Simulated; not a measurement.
# Structural relaxation of Ge(100) slab, H on the bottom face, dimerised (48 atoms), part 2 of 2

Wanted: the relaxed structure of Ge(100) slab, H on the bottom face, dimerised (48 atoms) and its electronic structure.

Kohn-Sham DFT, PBE, PAW (set soft_2), plane waves.

The cell: 32 Ge and 16 H. The main run has no spin polarisation.

So far. Step 3 (Relaxation): The relaxation changed the energy by -46.7 meV/atom, and atoms moved by 0.18 Å r.m.s., 0.45 Å at most.

### Step 4. Structure statistics after relaxation

Bonds before and after, by the cutoffs listed below:

```tsv
pair	bonds before	bonds after	mean before (Å)	mean after (Å)	spread before (Å)	spread after (Å)
Ge-Ge	52	52	2.448	2.500	0.094	0.051
Ge-H	16	16	1.526	1.526	0.038	0.038
```

Normalised to the volume that the atoms fill. g(r), total and by pair (bins of 0.2 Å):

```tsv
r (Å)	total	Ge-Ge	Ge-H	H-H
1.40	0.78	0.00	1.05	2.75
1.60	2.68	0.00	4.11	7.70
1.80	0.00	0.00	0.00	0.00
2.00	0.00	0.00	0.00	0.00
2.20	0.00	0.00	0.00	0.00
2.40	1.71	3.21	0.00	2.46
2.60	1.49	3.00	0.00	1.41
2.80	0.24	0.00	0.55	0.00
3.00	0.46	0.16	0.88	0.00
3.20	0.63	0.29	1.13	0.00
3.40	0.65	0.39	1.06	0.00
3.60	0.10	0.22	0.00	0.00
3.80	0.23	0.52	0.00	0.00
4.00	2.21	2.98	0.50	5.98
4.20	1.85	1.61	2.06	1.98
4.40	0.81	0.42	1.23	0.64
4.60	0.84	1.32	0.32	0.96
4.80	0.75	1.22	0.16	1.20
5.00	0.53	0.12	1.07	0.00
5.20	0.22	0.19	0.30	0.00
5.40	0.65	0.46	0.93	0.30
5.60	0.99	1.13	0.22	3.48
5.80	0.16	0.36	0.00	0.00
6.00	0.46	0.27	0.76	0.00
6.20	0.54	0.84	0.37	0.00
6.40	0.50	0.35	0.68	0.36
6.60	0.74	0.41	1.19	0.21
6.80	0.56	0.42	0.58	1.03
```

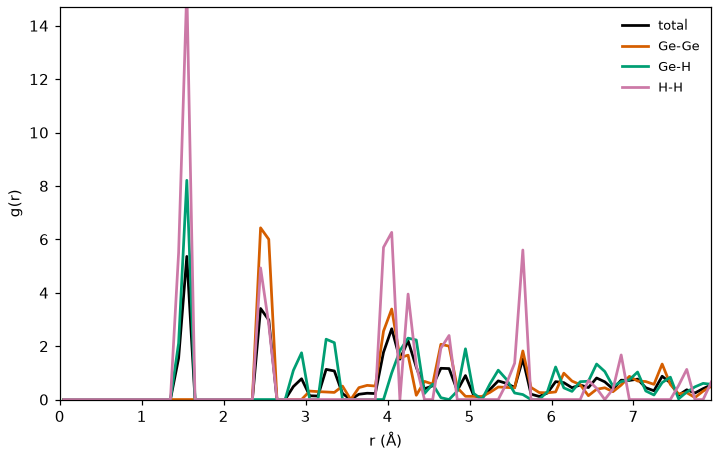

Pair distribution functions, with peaks cut at 14.

Bonds by pair of elements; cutoffs follow the first minimum of g(r), held within bounds set by covalent radii, and pairs that aren't listed don't count as bonded:

```tsv
pair A-B	cutoff (Å)	bonds	mean length (Å)	spread (Å)	shortest (Å)	B about A	A about B
Ge-Ge	2.83	52	2.5	0.051	2.41	3.25	3.25
Ge-H	1.89	16	1.53	0.038	1.43	0.5	1
```

How many atoms have how many bonded neighbours:

```tsv
element	mean	1	3	4
Ge	3.75	0	8	24
H	1	16	0	0
```

Bond angles (no mean is given where the spread exceeds 20°):

```tsv
angle	count	mean (°)	spread (°)
Ge-Ge-Ge	128	108	11.2
Ge-Ge-H	32	110	1.3
H-Ge-H	8	109	1.8
```

Bond length by coordination (bonds to H left out):

```tsv
element	coordination	atoms	mean bond length (Å)
Ge	3	8	2.54
Ge	4	24	2.49
```

For some of the pairs, g(r) has its first main peak near 2.50 Å (Ge-Ge), 1.52 Å (Ge-H) and 1.51 Å (H-H). By these cutoffs 75 % of Ge atoms have 4 and all H atoms have 1 bonded neighbour. The Ge-Ge-Ge angle averages 108° with a spread of 11°.

### Step 5. Single point at the relaxed geometry

One more single point at the end of the walk gives the fuller output and checks the residual forces.

input.yaml reads:

```yaml
crystal:
  lattice:
    - [16.00324, 0.0, 0.0]
    - [0.0, 8.00162, 0.0]
    - [0.0, 0.0, 15.12685]
  atoms:
    - { symbol: Ge, position: [0.12606, 0.25051, 0.38776] }
    - { symbol: Ge, position: [0.00078, 0.24843, 0.47679] }
    - { symbol: Ge, position: [0.00251, 0.48771, 0.57805] }
    - { symbol: Ge, position: [0.1228, 0.07124, 0.69276] }
    [... 38 atom lines left out ...]
    - { symbol: H, position: [0.62722, 0.58825, 0.33113] }
    - { symbol: H, position: [0.62737, 0.90414, 0.32932] }
    - { symbol: H, position: [0.87563, 0.09536, 0.33216] }
    - { symbol: H, position: [0.87586, 0.40322, 0.33057] }
    - { symbol: H, position: [0.87671, 0.90789, 0.33009] }
    - { symbol: H, position: [0.87604, 0.59584, 0.3313] }
kpoints:
  mp_grid: { grid: [1, 2, 1] }
hamiltonian:
  xc: pbe
scf:
  occupations: { method: fermi_dirac, width: 0.05 }
output:
  forces: true
  populations: true
  dos:
    method: { smearing: { sigma: 0.1 } }
    de: 0.1
    projected:
      site_lists:
        Ge: [Ge]
        H: [H]
        slab: [0, 1, 2, 3, 4, 5, 6, 7, 8, 9, 10, 11, 12, 13, 14, 15, 16, 17, 18, 19, 20, 21, 22, 23, 24, 25, 26, 27, 28, 29, 30, 31]
        hydrogen: [32, 33, 34, 35, 36, 37, 38, 39, 40, 41, 42, 43, 44, 45, 46, 47]
  eigenvalues: true
  write_density: true
  write_potential: true
  volumetric_format: npy
```

Launch:

```
dft run input.yaml --threads 8 --pin off --max-ram 15872MiB --backend cpu --events-out ev --progress --plain --runs-dir out
```

Numbers of over 12 decimals in the logs are rounded to 6 here.

What it wrote:

```text
[...]
Crystal: 48 atoms, lattice volume = 1937.021 Å³
Basis set: ecut = 420 eV, 37849 PW (Γ), exchange–correlation on 216×108×216 points (8 copies of the dense FFT grid, shifted against one another)
Bands: 280, of which v1, the nominal top of the filled ones, is band 232 counted from 1 (231 counted from 0)
Symmetry: 1 space group operations
[...]
k-points: 2
[...]
SCF iter   1: F=—  HF=-137679.658640 eV  |F-HF|=—  |Δ(HF+E_count)|=         —  Δρ=2.63e-3  dr2=5.55e-1  ethr=1.77e-3  ⟨swp⟩=6.0  Hψ=2050  notcnv=0  defer=29
[...]
SCF iter   9: F=-137679.562589 eV  HF=-137679.562589 eV  |F-HF|=9.02e-10  |Δ(HF+E_count)|=   1.87e-7  Δρ=1.01e-6  dr2=5.00e-8  ethr=2.16e-11  ⟨swp⟩=17.5  Hψ=4185  notcnv=0
SCF 1 converged in 9 iterations: F = -137679.562589 eV  dr2 = 5.00e-8
[...]
WARN: The output density's exchange-correlation potential varies sharply where the density is thin. Do not read a vacuum level from v_tot or v_xc, or from such a field of the output density. On a cell that repeats whose density bears no net charge and no dipole along the vacuum's axis use v_es (v_loc + v_h of the components); [...]
SCF converged after 9 iterations
Free energy (F): -137679.562589 eV
[...]
Internal energy: -137679.536178 eV  (E = F + TS)
E sigma→0 (E₀):  -137679.549383 eV
Entropy (-TS):   -0.026410 eV (-0.550 meV/atom)
Fermi energy:    0.471789 eV
[...]
--- Forces (eV/Å), atoms counted from 1 ---
  atom   1  Ge    -0.01778661     0.06268277     0.05661653
  atom   2  Ge     0.02564710    -0.01640487    -0.02297897
  atom   3  Ge     0.00520383     0.02926901     0.00182096
  atom   4  Ge     0.00249109     0.01776766     0.00709150
  atom   5  Ge     0.22689704    -0.67428520     0.04032198
  atom   6  Ge     0.00095064     0.00264907     0.02160663
  atom   7  Ge     0.00439591     0.02010729    -0.03236180
  atom   8  Ge    -0.00847586    -0.02435196     0.01683478
  atom   9  Ge    -0.02262764    -0.34588514    -0.41005374
  atom  10  Ge     0.02232635     0.00405487    -0.01868914
  atom  11  Ge     0.01496838    -0.00800620    -0.00064245
  atom  12  Ge    -0.02661536     0.02783501     0.03183158
  atom  13  Ge    -0.02833287    -1.24890428     2.14038810
  atom  14  Ge    -0.00896860     0.00431950    -0.00768761
[...]
atom  47  H     -0.01076776    -0.53640265     0.17177380
  atom  48  H     -0.05260481    -0.41654604    -0.42439431
  max |Σ_I F_I| component: 8.65e-5 eV/Å
--- Band table (eV) ---
[...]
--- Löwdin populations: 48 sites ---
  site symbol       q [e]
     0     Ge     13.8285
     1     Ge     14.0135
     2     Ge     14.0131
[...]
47      H      1.0321
  spilling = 0.002675 (of n_electrons = 464.000000)
```

Elapsed: 23 s, on 8 threads of Arm Neoverse V2, shared host; peak memory 5 GiB; 2.8 min of CPU time.

The program notes that the exchange-correlation potential is rough where the density is thin.

Read from the output:

```yaml
free_energy: -137679.5626 eV
free_energy_per_atom: -2868.3242 eV/atom
scf_cycles: 9
r_m_s_force_component: 0.3608 eV/Å
longest_force: 2.478 eV/Å
fermi_energy: 0.4718 eV
spacing_of_highest_filled_and_lowest_empty_level: 0.2871 eV
levels_partly_filled_by_over_2_per_cent: 2
spilling_of_the_projection: 0.002675
```

Neighbours are counted within 2.83 Å (Ge-Ge), 1.89 Å (Ge-H), the cutoffs taken from the relaxation.

Length of the force by element and coordination:

```tsv
element	coordination	atoms	mean length of the force (eV/Å)	spread	least	most
Ge	all	32	0.249	0.527	0.0126	2.48
Ge	3	8	0.0325	0.0101	0.0193	0.05
Ge	4	24	0.321	0.591	0.0126	2.48
H	all	16	0.555	0.429	0.115	1.96
```

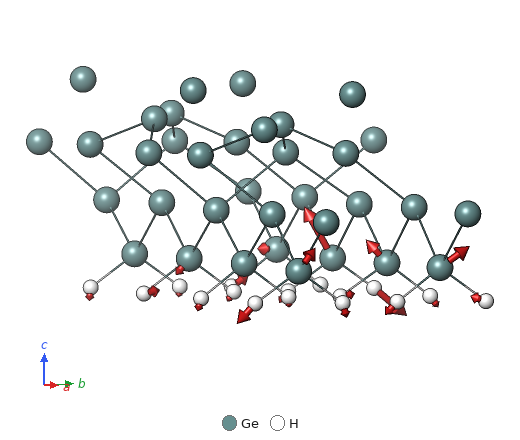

Forces as arrows; the longest in the cell is 2.48 eV/Å. Some periodic images of atoms are drawn too.

Löwdin charges by element and coordination (they lack the spilled electrons, 0.026 e an atom on average):

```tsv
element	coordination	atoms	mean charge (e)	spread	least	most
Ge	all	32	0.0573	0.0953	-0.0664	0.201
Ge	3	8	0.0566	0.122	-0.0664	0.184
Ge	4	24	0.0575	0.0846	-0.0287	0.201
H	all	16	-0.037	0.0039	-0.0451	-0.0305
```

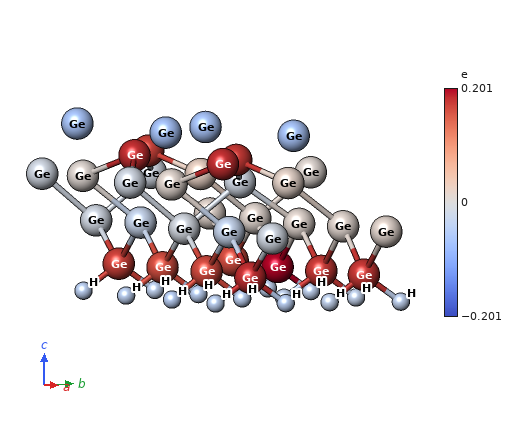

Atoms coloured by Löwdin charge. Some periodic images of atoms are drawn too.

By region:

```tsv
region	atoms	mean length of the force (eV/Å)
slab	32	0.249
hydrogen	16	0.555
```

Density of states as counts of states in windows of 1 eV (from the Fermi level), total and the larger projections:

```tsv
from (eV)	to (eV)	total	slab	Ge p	Ge s	H s	hydrogen
-18	-13	0.0	0.0	0.0	0.0	0.0	0.0
-13	-12	0.1	0.1	0.0	0.1	0.0	0.0
-12	-11	6.7	6.3	1.2	5.1	0.4	0.4
-11	-10	8.1	7.1	1.5	5.6	0.9	0.9
-10	-9	16.1	14.2	3.5	10.6	1.9	1.9
-9	-8	6.6	6.0	1.7	4.3	0.5	0.5
-8	-7	9.4	8.2	2.9	5.3	1.1	1.1
-7	-6	9.7	8.1	3.9	4.2	1.5	1.5
-6	-5	10.7	8.5	4.2	4.2	2.1	2.1
-5	-4	8.6	5.5	4.0	1.5	3.0	3.0
-4	-3	11.8	10.6	9.6	0.9	1.1	1.1
-3	-2	23.6	20.8	19.9	0.9	2.6	2.6
-2	-1	18.2	17.0	16.2	0.7	1.0	1.0
-1	0	14.6	13.9	13.0	0.9	0.5	0.5
0	1	7.4	7.1	5.8	1.3	0.1	0.1
1	2	13.2	12.2	8.9	3.3	0.3	0.3
2	3	18.5	15.8	12.3	3.6	1.0	1.0
3	4	22.4	16.3	14.0	2.3	1.8	1.8
```

Between -25 and -18 eV lie 320 more states.

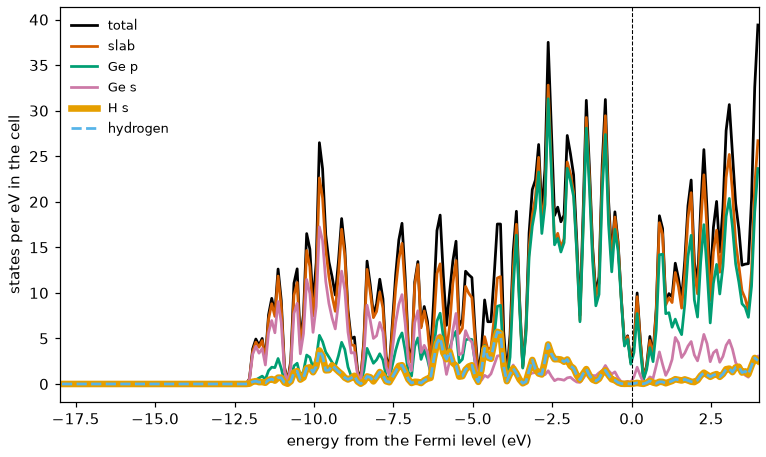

Total and projected density of states, with the broadening of the input.

The levels nearest the highest filled one (over half full), pooled over k-points and spins:

```tsv
level less the highest filled one (eV)	occupation
-0.411	2
-0.377	2
-0.375	2
-0.262	2.00
-0.216	2.00
0	1.87
0.287	0.091
0.331	0.039
0.709	0
0.967	0
0.985	0
1.05	0
```

Planar average of the electrostatic potential energy along the normal, with the Fermi level as zero, after a running mean with a triangular window 4 Å wide at its base:

```tsv
height (Å)	potential energy (eV)
0.0	4.43
0.6	4.42
1.3	4.41
1.8	4.39
2.4	4.36
2.9	4.21
3.6	3.47
4.2	2.28
4.8	0.65
5.5	-1.41
6.0	-2.61
6.6	-3.21
7.1	-3.50
7.8	-3.71
8.4	-3.87
9.0	-3.79
9.5	-3.09
10.2	-1.43
10.8	0.31
11.3	1.97
12.0	3.44
12.6	4.08
13.2	4.36
13.7	4.43
14.4	4.44
15.0	4.43
```

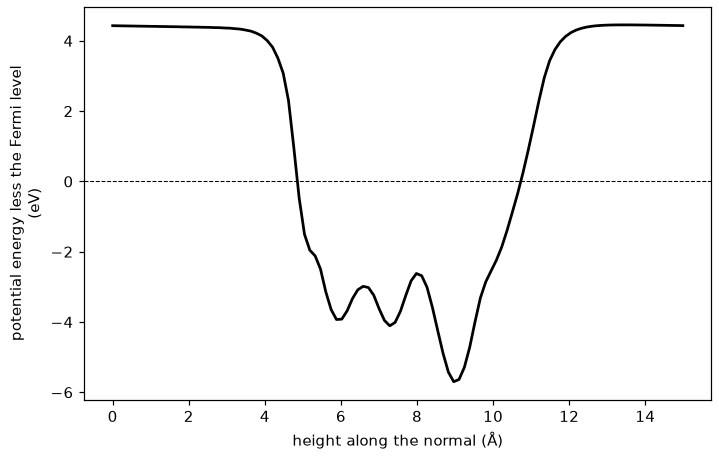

Planar average of the electrostatic potential energy; the dashed line is the Fermi level.

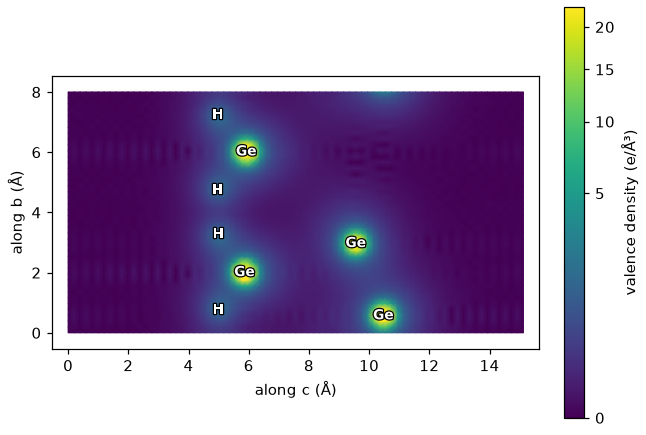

Valence density in the cb plane at fractional x = 0.126, with atoms of Ge and H within 0.2 Å of it. It is the smooth field of the valence electrons, not physical close to the nuclei. The colour scale is stretched toward low values.

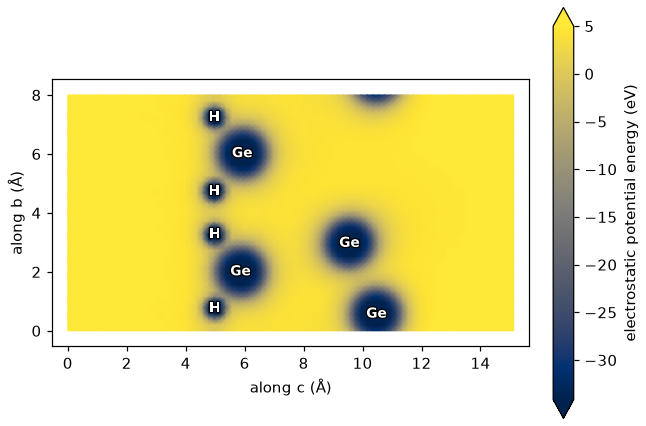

Electrostatic potential energy in the cb plane at fractional x = 0.126, with atoms of Ge and H within 0.2 Å of it. With pseudopotentials it is smooth inside the atoms' cores, unlike the true potential.

Mean Löwdin charges: Ge +0.06, H -0.04 e. Charges this small depend on the projection, at times even in sign. Within 0.4 eV of the Fermi level the largest share is Ge p (88 % of the projected weight). The potential slopes across the vacuum by 0.018 eV/Å: the slab bears a dipole, and with periodic images along the normal there is no flat vacuum level to read.

A closer look about Ge13, whose charge lies farthest from its element's mean: 10 atoms, nearest first, numbered in the order of the input, with positions taken from that point.

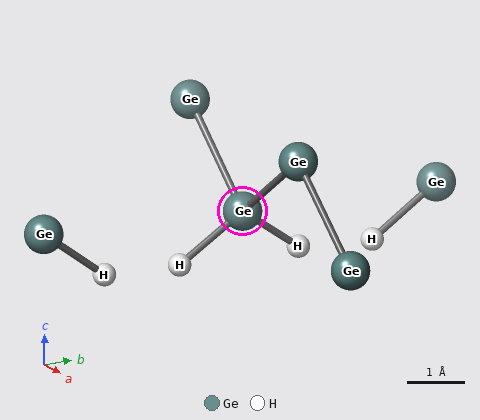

The atoms of the table, within 4.0 Å (arrows a, b, c point along x, y, z); some may hide others; the central atom is ringed.

```tsv
atom	x	y	z	distance (Å)	bonds	Löwdin charge (e)	Fx	Fy	Fz (eV/Å)
Ge13	0.00	0.00	0.00	0.00	4	0.20	-0.03	-1.25	2.14
H40	-0.03	1.18	-0.81	1.43	1	-0.03	-0.01	1.53	-1.23
H39	-0.03	-1.24	-0.86	1.51	1	-0.03	-0.03	-0.27	-0.33
Ge22	2.00	-0.02	1.49	2.49	4	0.01	0.00	0.00	0.02
Ge14	-2.00	-0.01	1.52	2.51	4	0.01	-0.01	0.00	-0.01
H37	-0.04	2.69	-0.86	2.83	1	-0.04	-0.10	0.61	0.11
H38	-0.02	-2.78	-0.85	2.90	1	-0.04	-0.07	-0.14	-0.22
Ge9	-0.06	3.98	0.04	3.98	4	0.16	-0.02	-0.35	-0.41
Ge21	4.00	-0.02	0.02	4.00	4	0.18	-0.08	-0.73	0.78
Ge9	-0.06	-4.02	0.04	4.02	4	0.16	-0.02	-0.35	-0.41
```

The column of bonds counts only the pairs Ge-Ge within 2.83 Å, Ge-H within 1.89 Å; other neighbours, such as metal atoms beside each other in a compound, aren't counted, and periodic images can show an atom twice.

### Step 6. What came out

```json
{"energy change in the relaxation": "-46.75 meV/atom", "r.m.s. displacement": "0.18 Å", "largest displacement": "0.445 Å", "free energy per atom": "-2868.3242 eV/atom", "r.m.s. force component": "0.3608 eV/Å", "spacing of highest filled and lowest empty level": "0.2871 eV", "wall time of the 3 DFT runs": "2.7 min"}
```

In words: Relaxation lowers the energy by 46.7 meV/atom and moves atoms by 0.18 Å r.m.s.; the r.m.s. force component goes from 0.63 to 0.36 eV/Å, held atoms included. By the final cutoffs no bond was broken or made. First to last step the energy falls by 2.244 eV; the largest move, 0.44 Å, is that of Ge32, with 1 other atom within 2 % of it. The Ge-Ge bonds change most in mean length: from 2.448 Å (spread 0.094) to 2.500 Å (spread 0.051). With the cutoffs above, 75 % of Ge atoms have 4 and all H atoms have 1 bonded neighbour. The highest filled and lowest empty levels differ by 0.287 eV on the run's k-points; the mesh holds the band edges only if they fold onto it, so the gap at this level can be narrower or closed, and states at the surface or the caps may set it. 2 levels are partly filled, by over 2 %, under the smearing.

Caveats: The slab bears a dipole and has periodic images along its normal, so a spurious field crosses the vacuum. 24 atoms were held in place, and force statistics include the forces on them.

[Logs are printed without paths, hosts, clocks, repeated set-up lines and the standing remarks that a program may print on its own settings, such as how far it seeks lower states.]

[Hosts, paths, dates, database ids (printed as entryN), source tags and the programs' standing remarks are cut or masked in the printed files.]
